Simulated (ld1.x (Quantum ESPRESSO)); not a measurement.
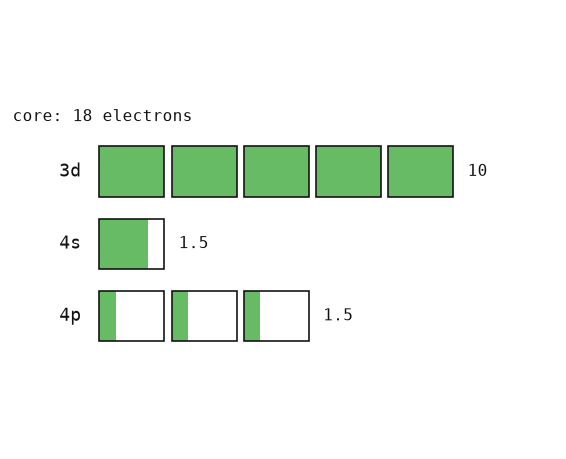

The valence shells of the reference configuration: a box for each of the 2l + 1 orbitals, shaded by the share of the shell that is filled, with the electron count at the right.

**Pseudopotential generation for Ga (part 1 of 2)**

Gallium (Ga, Z = 31), core [Ar], reference valence 3d10 4s1.5 4p1.5, valence charge 13. Computed at this level: TM potential, LDA (PZ), scalar-relativistic, made with ld1.x (Quantum ESPRESSO) 7.5.

**Input file**
```
 &input
   title='Ga', zed=31., rel=1, dft='PZ', iswitch=3,
   config='[Ar] 3d10 4s1.5 4p1.5',
   nld=3, rlderiv=2.50, eminld=-3.0, emaxld=5.0, deld=0.02
 /
 &inputp
   pseudotype=2, tm=.true., lloc=0,
   nlcc=.true.,
   file_pseudopw='Ga.UPF', file_wfcaegen='ae.wfc', file_wfcncgen='nc.wfc', file_beta='beta', file_chi='chi'
 /
3
4P  2  1   1.50   0.00  2.30  2.30  0.0
3D  3  2  10.00   0.00  1.00  1.00  0.0
4S  1  0   1.50   0.00  1.95  1.95  0.0
 &test
   configts(1)='3d10 4s1.5 4p1.5'
 /
```

**Input of the test run**
```
 &input
   title='Ga', zed=31., rel=1, dft='PZ', iswitch=2,
   config='[Ar] 3d10 4s1.5 4p1.5'
 /
 &test
   file_pseudo='Ga.UPF', nconf=10,
   configts(1)='3d10 4s1.5 4p1.5',
   configts(2)='3d10 4s2 4p1',
   configts(3)='3d10 4s2 4p0',
   configts(4)='3d10 4s1 4p0',
   configts(5)='3d9 4s2 4p1',
   configts(6)='3d10 4s1 4p1',
   configts(7)='3d9 4s2 4p2',
   configts(8)='3d10 4s2 4p0.5',
   configts(9)='3d10 4s1.5 4p1.5', lsdts(9)=1,
   configts(10)='3d10 4s2 4p1', lsdts(10)=1
 /
```

Hardware: 1 CPU thread, shared host.

Command:
```bash
ld1.x < Ga.in > Ga.out
```

**Output**
```
     Program LD1 v.7.5
     --------------------------- All-electron run ----------------------------

     Ga
     scalar relativistic calculation

     atomic number is 31.00
     dft =PZ   lsd =0 sic =0 latt =0  beta=0.20 tr2=1.0E-14
     Exchange-correlation= PZ
                           (   1   1   0   0   0   0   0)
     mesh =1205 r(mesh) = 101.09016 a.u. xmin = -7.00 dx = 0.01250
     1 Ry =  13.60569312 eV, c = 137.03599908

     n l     nl                  e(Ry)          e(Ha)          e(eV)
     1 0     1S 1( 2.00)      -750.5452      -375.2726    -10211.6881
     2 0     2S 1( 2.00)       -92.6831       -46.3415     -1261.0177
     2 1     2P 1( 6.00)       -80.7874       -40.3937     -1099.1687
     3 0     3S 1( 2.00)       -10.9085        -5.4543      -148.4182
     3 1     3P 1( 6.00)        -7.3235        -3.6617       -99.6408
     3 2     3D 1(10.00)        -1.4967        -0.7483       -20.3634
     4 0     4S 1( 1.50)        -0.7168        -0.3584        -9.7521
     4 1     4P 1( 1.50)        -0.2305        -0.1153        -3.1368

     final scf error:  7.0E-15 reached in  24 iterations

     Etot =   -3881.996589 Ry,   -1940.998295 Ha,  -52817.254299 eV

     Ekin =    3946.474701 Ry,    1973.237350 Ha,   53694.523699 eV
     Encl =   -9359.096448 Ry,   -4679.548224 Ha, -127336.994176 eV
     Eh   =    1675.761799 Ry,     837.880900 Ha,   22799.900787 eV
     Exc  =    -145.136642 Ry,     -72.568321 Ha,   -1974.684608 eV

     normalization and overlap integrals

     s(1S/1S) =  1.000000  <r> =   0.0487  <r2> =    0.0032  r(max) =   0.0319
     s(2S/2S) =  1.000000  <r> =   0.2182  <r2> =    0.0562  r(max) =   0.1833
     s(2P/2P) =  1.000000  <r> =   0.1909  <r2> =    0.0447  r(max) =   0.1464
     s(3S/3S) =  1.000000  <r> =   0.6531  <r2> =    0.4929  r(max) =   0.5647
     s(3P/3P) =  1.000000  <r> =   0.6799  <r2> =    0.5458  r(max) =   0.5647
     s(3D/3D) =  1.000000  <r> =   0.8092  <r2> =    0.8586  r(max) =   0.5305
     s(4S/4S) =  1.000000  <r> =   2.3028  <r2> =    6.1650  r(max) =   1.8748
     s(4P/4P) =  1.000000  <r> =   3.2681  <r2> =   12.8207  r(max) =   2.4683

     ------------------------ End of All-electron run ------------------------

     --------------------- Generating NC pseudopotential ---------------------

      Generating local pot.: lloc=0, matching radius rcloc =   1.9500

      Computing core charge for nlcc:

       r > 0.31 : true rho core
       r < 0.31 : rho core = a sin(br)/r    a=  72.10  b=   7.87

      Integrated core pseudo-charge :  11.34

      Wfc   4P  rcut= 2.319  Using Troullier-Martins method

      Wfc   3D  rcut= 0.991  Using Troullier-Martins method

     ------------------- End of pseudopotential generation -------------------

     --------------------------- All-electron run ----------------------------

     Ga
     scalar relativistic calculation

     atomic number is 31.00
     dft =PZ   lsd =0 sic =0 latt =0  beta=0.20 tr2=1.0E-14
     Exchange-correlation= PZ
                           (   1   1   0   0   0   0   0)
     mesh =1205 r(mesh) = 101.09016 a.u. xmin = -7.00 dx = 0.01250
     1 Ry =  13.60569312 eV, c = 137.03599908

     n l     nl                  e(Ry)          e(Ha)          e(eV)
     1 0     1S 1( 2.00)      -750.5452      -375.2726    -10211.6881
     2 0     2S 1( 2.00)       -92.6831       -46.3415     -1261.0177
     2 1     2P 1( 6.00)       -80.7874       -40.3937     -1099.1687
     3 0     3S 1( 2.00)       -10.9085        -5.4543      -148.4182
     3 1     3P 1( 6.00)        -7.3235        -3.6617       -99.6408
     3 2     3D 1(10.00)        -1.4967        -0.7483       -20.3634
     4 0     4S 1( 1.50)        -0.7168        -0.3584        -9.7521
     4 1     4P 1( 1.50)        -0.2305        -0.1153        -3.1368

     final scf error:  7.0E-15 reached in  24 iterations

     Etot =   -3881.996589 Ry,   -1940.998295 Ha,  -52817.254299 eV

     Ekin =    3946.474701 Ry,    1973.237350 Ha,   53694.523699 eV
     Encl =   -9359.096448 Ry,   -4679.548224 Ha, -127336.994176 eV
     Eh   =    1675.761799 Ry,     837.880900 Ha,   22799.900787 eV
     Exc  =    -145.136642 Ry,     -72.568321 Ha,   -1974.684608 eV

     normalization and overlap integrals

     s(1S/1S) =  1.000000  <r> =   0.0487  <r2> =    0.0032  r(max) =   0.0319
     s(2S/2S) =  1.000000  <r> =   0.2182  <r2> =    0.0562  r(max) =   0.1833
     s(2P/2P) =  1.000000  <r> =   0.1909  <r2> =    0.0447  r(max) =   0.1464
     s(3S/3S) =  1.000000  <r> =   0.6531  <r2> =    0.4929  r(max) =   0.5647
     s(3P/3P) =  1.000000  <r> =   0.6799  <r2> =    0.5458  r(max) =   0.5647
     s(3D/3D) =  1.000000  <r> =   0.8092  <r2> =    0.8586  r(max) =   0.5305
     s(4S/4S) =  1.000000  <r> =   2.3028  <r2> =    6.1650  r(max) =   1.8748
     s(4P/4P) =  1.000000  <r> =   3.2681  <r2> =   12.8207  r(max) =   2.4683

     ------------------------ End of All-electron run ------------------------

     Computing logarithmic derivative in   2.51502
     Computing logarithmic derivative in   2.51502
     Computing the partial wave expansion
       no projector for channel:   0
     R is outside the sphere for l=    1 j= 0.00
     R is outside the sphere for l=    2 j= 0.00

     ---------------------- Testing the pseudopotential ----------------------

     Ga
     scalar relativistic calculation

     atomic number is 31.00   valence charge is 13.00
     dft =PZ   lsd =0 sic =0 latt =0  beta=0.20 tr2=1.0E-14
     mesh =1205 r(mesh) = 101.09016 xmin = -7.00 dx = 0.01250

     n l     nl             e AE (Ry)        e PS (Ry)    De AE-PS (Ry)
     3 2     3D   1(10.00)       -1.49668       -1.49670        0.00002
     1 0     4S   1( 1.50)       -0.71677       -0.71677        0.00000
     2 1     4P   1( 1.50)       -0.23055       -0.23055        0.00000

     eps = 2.8E-15  iter = 19

     Etot =   -3881.996589 Ry,   -1940.998295 Ha,  -52817.254299 eV
     Etotps =  -186.257699 Ry,     -93.128850 Ha,   -2534.165097 eV

     Ekin =     221.441313 Ry,     110.720656 Ha,    3012.862543 eV
     Encl =    -235.572305 Ry,    -117.786152 Ha,   -3205.124490 eV
     Ehrt =     141.929696 Ry,      70.964848 Ha,    1931.051892 eV
     Ecxc =     -60.676462 Ry,     -30.338231 Ha,    -825.545315 eV
     (Ecc =     -31.182764 Ry,     -15.591382 Ha,    -424.263120 eV)
     Epseu=    -253.379941 Ry,    -126.689971 Ha,   -3447.409727 eV

     ---------------------- End of pseudopotential test ----------------------
```

**Output of the test run (extracts)**
```
     ---------------------- Testing the pseudopotential ----------------------

     Ga
     scalar relativistic calculation

     atomic number is 31.00   valence charge is 13.00
     dft =PZ   lsd =0 sic =0 latt =0  beta=0.20 tr2=1.0E-14
     mesh =1205 r(mesh) = 101.09016 xmin = -7.00 dx = 0.01250

     n l     nl             e AE (Ry)        e PS (Ry)    De AE-PS (Ry)
     3 2     3D   1(10.00)       -1.49668       -1.49670        0.00002
     1 0     4S   1( 1.50)       -0.71677       -0.71677        0.00000
     2 1     4P   1( 1.50)       -0.23055       -0.23055        0.00000

     eps = 9.0E-15  iter = 17

     Etot =   -3881.996589 Ry,   -1940.998295 Ha,  -52817.254298 eV
     Etotps =  -186.257698 Ry,     -93.128849 Ha,   -2534.165084 eV

     Ekin =     221.441314 Ry,     110.720657 Ha,    3012.862567 eV
     Encl =    -235.572304 Ry,    -117.786152 Ha,   -3205.124478 eV
     Ehrt =     141.929696 Ry,      70.964848 Ha,    1931.051883 eV
     Ecxc =     -60.676462 Ry,     -30.338231 Ha,    -825.545315 eV
     (Ecc =     -31.182764 Ry,     -15.591382 Ha,    -424.263120 eV)
     Epseu=    -253.379943 Ry,    -126.689971 Ha,   -3447.409742 eV

     ---------------------- End of pseudopotential test ----------------------

     ---------------------- Testing the pseudopotential ----------------------

     Ga
     scalar relativistic calculation

     atomic number is 31.00   valence charge is 13.00
     dft =PZ   lsd =0 sic =0 latt =0  beta=0.20 tr2=1.0E-14
     mesh =1205 r(mesh) = 101.09016 xmin = -7.00 dx = 0.01250

     n l     nl             e AE (Ry)        e PS (Ry)    De AE-PS (Ry)
     3 2     3D   1(10.00)       -1.42594       -1.42605        0.00011
     1 0     4S   1( 2.00)       -0.67431       -0.67424       -0.00008
     2 1     4P   1( 1.00)       -0.20125       -0.20126        0.00001

     eps = 7.2E-15  iter = 11

     Etot =   -3882.236433 Ry,   -1941.118217 Ha,  -52820.517539 eV
     Etotps =  -186.497537 Ry,     -93.248768 Ha,   -2537.428253 eV
     dEtot_ae =      -0.239844 Ry
     dEtot_ps =      -0.239838 Ry,   Delta E=      -0.000005 Ry

     Ekin =     221.023142 Ry,     110.511571 Ha,    3007.173047 eV
     Encl =    -236.531282 Ry,    -118.265641 Ha,   -3218.172044 eV
     Ehrt =     142.765592 Ry,      71.382796 Ha,    1942.424835 eV
     Ecxc =     -60.738222 Ry,     -30.369111 Ha,    -826.385604 eV
     (Ecc =     -31.182764 Ry,     -15.591382 Ha,    -424.263120 eV)
     Epseu=    -253.016767 Ry,    -126.508384 Ha,   -3442.468487 eV

     ---------------------- End of pseudopotential test ----------------------

     ---------------------- Testing the pseudopotential ----------------------

     Ga
     scalar relativistic calculation

     atomic number is 31.00   valence charge is 13.00
     dft =PZ   lsd =0 sic =0 latt =0  beta=0.20 tr2=1.0E-14
     mesh =1205 r(mesh) = 101.09016 xmin = -7.00 dx = 0.01250

     n l     nl             e AE (Ry)        e PS (Ry)    De AE-PS (Ry)
     3 2     3D   1(10.00)       -2.03975       -2.03555       -0.00420
     1 0     4S   1( 2.00)       -1.22440       -1.22443        0.00003
     2 1     4P   1( 0.00)       -0.68392       -0.68406        0.00014

     eps = 9.8E-16  iter = 14

     Etot =   -3881.803644 Ry,   -1940.901822 Ha,  -52814.629149 eV
     Etotps =  -186.064652 Ry,     -93.032326 Ha,   -2531.538555 eV
     dEtot_ae =       0.192945 Ry
     dEtot_ps =       0.193046 Ry,   Delta E=      -0.000101 Ry

     Ekin =     220.919011 Ry,     110.459506 Ha,    3005.756275 eV
     Encl =    -228.452270 Ry,    -114.226135 Ha,   -3108.251481 eV
     Ehrt =     135.223731 Ry,      67.611865 Ha,    1839.812587 eV
     Ecxc =     -60.373209 Ry,     -30.186604 Ha,    -821.419349 eV
     (Ecc =     -31.182764 Ry,     -15.591382 Ha,    -424.263120 eV)
     Epseu=    -253.381916 Ry,    -126.690958 Ha,   -3447.436587 eV

     ---------------------- End of pseudopotential test ----------------------

     ---------------------- Testing the pseudopotential ----------------------

     Ga
     scalar relativistic calculation

     atomic number is 31.00   valence charge is 13.00
     dft =PZ   lsd =0 sic =0 latt =0  beta=0.20 tr2=1.0E-14
     mesh =1205 r(mesh) = 101.09016 xmin = -7.00 dx = 0.01250

     n l     nl             e AE (Ry)        e PS (Ry)    De AE-PS (Ry)
     3 2     3D   1(10.00)       -2.92056       -2.91074       -0.00982  !
     1 0     4S   1( 1.00)       -1.94604       -1.94753        0.00150
     2 1     4P   1( 0.00)       -1.32582       -1.32693        0.00111

     eps = 1.5E-15  iter = 11

     Etot =   -3880.223214 Ry,   -1940.111607 Ha,  -52793.126303 eV
     Etotps =  -184.483458 Ry,     -92.241729 Ha,   -2510.025323 eV
     dEtot_ae =       1.773375 Ry
     dEtot_ps =       1.774240 Ry,   Delta E=      -0.000865 Ry

     Ekin =     221.856632 Ry,     110.928316 Ha,    3018.513251 eV
     Encl =    -216.771671 Ry,    -108.385835 Ha,   -2949.328833 eV
     Ehrt =     125.222119 Ry,      62.611060 Ha,    1703.733724 eV
     Ecxc =     -59.818252 Ry,     -29.909126 Ha,    -813.868785 eV
     (Ecc =     -31.182764 Ry,     -15.591382 Ha,    -424.263120 eV)
     Epseu=    -254.972286 Ry,    -127.486143 Ha,   -3469.074680 eV

     ---------------------- End of pseudopotential test ----------------------

     ---------------------- Testing the pseudopotential ----------------------

     Ga
     scalar relativistic calculation

     atomic number is 31.00   valence charge is 13.00
     dft =PZ   lsd =0 sic =0 latt =0  beta=0.20 tr2=1.0E-14
     mesh =1205 r(mesh) = 101.09016 xmin = -7.00 dx = 0.01250

     n l     nl             e AE (Ry)        e PS (Ry)    De AE-PS (Ry)
     3 2     3D   1( 9.00)       -2.73430       -2.83591        0.10161  !
     1 0     4S   1( 2.00)       -1.44035       -1.43808       -0.00226
     2 1     4P   1( 1.00)       -0.83309       -0.82718       -0.00591  !

     eps = 6.0E-16  iter = 24

     Etot =   -3880.180956 Ry,   -1940.090478 Ha,  -52792.551342 eV
     Etotps =  -184.393635 Ry,     -92.196817 Ha,   -2508.803207 eV
     dEtot_ae =       1.815634 Ry
     dEtot_ps =       1.864064 Ry,   Delta E=      -0.048430 Ry

     Ekin =     210.213846 Ry,     105.106923 Ha,    2860.105075 eV
     Encl =    -222.750968 Ry,    -111.375484 Ha,   -3030.681316 eV
     Ehrt =     126.955430 Ry,      63.477715 Ha,    1727.316619 eV
     Ecxc =     -59.032525 Ry,     -29.516262 Ha,    -803.178414 eV
     (Ecc =     -31.182764 Ry,     -15.591382 Ha,    -424.263120 eV)
     Epseu=    -239.779417 Ry,    -119.889709 Ha,   -3262.365171 eV

     ---------------------- End of pseudopotential test ----------------------
```

(Continued in part 2.) Outcome of the run: generated.

Timing: the run behind this took 1.6 s (wall time) on one thread (processor not recorded).
